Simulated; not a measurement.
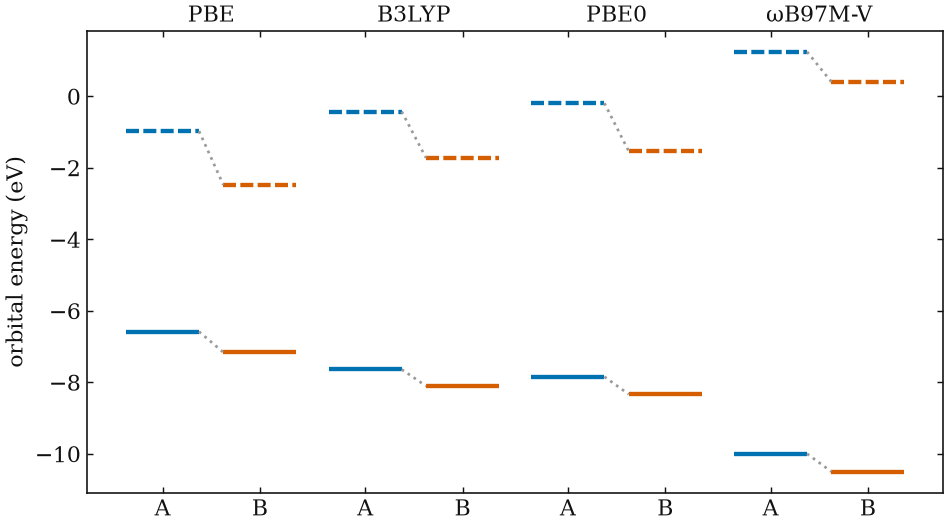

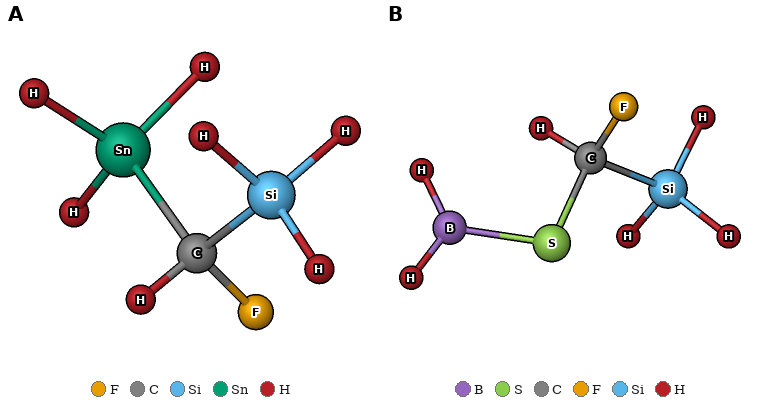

One change: A, CH₇FSiSn (SMILES F[C@@H]([SiH3])[SnH3]), becomes B, CH₆BFSSi (SMILES BS[C@@H](F)[SiH3]). SnH₃ on C is replaced by BH₂S (bound through S). HOMO (solid) and LUMO (dashed) computed in def2-TZVPP at PBE0-D4/def2-TZVP geometries, both minima by their frequencies, gas phase. Empty levels above zero depend strongly on the basis.

What does the change do to HOMO and LUMO?

PBE: the HOMO falls by 0.58 eV, the LUMO falls by 1.50 eV, and the separation goes from 5.61 to 4.69 eV. B3LYP: the HOMO falls by 0.46 eV, the LUMO falls by 1.30 eV, and the separation goes from 7.21 to 6.38 eV. PBE0: the HOMO falls by 0.49 eV, the LUMO falls by 1.34 eV, and the separation goes from 7.65 to 6.80 eV. ωB97M-V: the HOMO falls by 0.50 eV, the LUMO falls by 0.84 eV, and the separation goes from 11.24 to 10.90 eV.

Do the functionals agree on the effect?

They agree on the direction for both levels; the HOMO shift lies between −0.58 and −0.46 eV and the LUMO shift between −1.50 and −0.84 eV, while the separations themselves differ by up to 6.2 eV between functionals.

Known limits of this run: core potentials past krypton; spin-orbit coupling is left out, and with Sn it can shift these values; one conformer of each flexible molecule.
